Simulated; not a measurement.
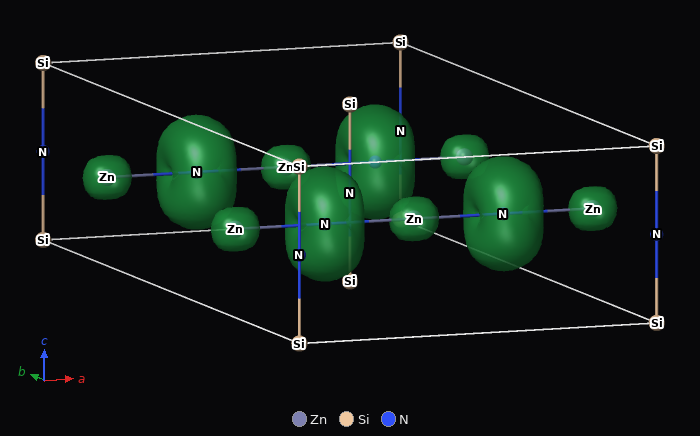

Figure 1: Zn2SiN3. Isosurface of the spin density (up minus down) at +0.06 e/Å³ (green), seen slightly off an axis. Sticks mark near contacts.

Space group Cmmm; a structure generated by program, which may or may not match a known phase; spin-polarised.

The calculation used DFT PBE, scalar-relativistic, plane waves, PAW.

### Describe the spin distribution.

The largest spin moments sit on N: +0.6 μB (×4) in one cell of 12 atoms, with smaller moments on other sites: Zn (up to +0.07 μB): parallel main moments (a ferromagnetic arrangement) in this solution. The cell of the calculation (6 atoms) carries 1.8 μB of net spin moment.

The PBE cell relaxation behind this (6 atoms in its input) took 3.5 min (wall time) on one thread of Arm Neoverse V1, with a peak memory of 0.86 GiB. The host was shared, so the time is rough. The program was a development build.
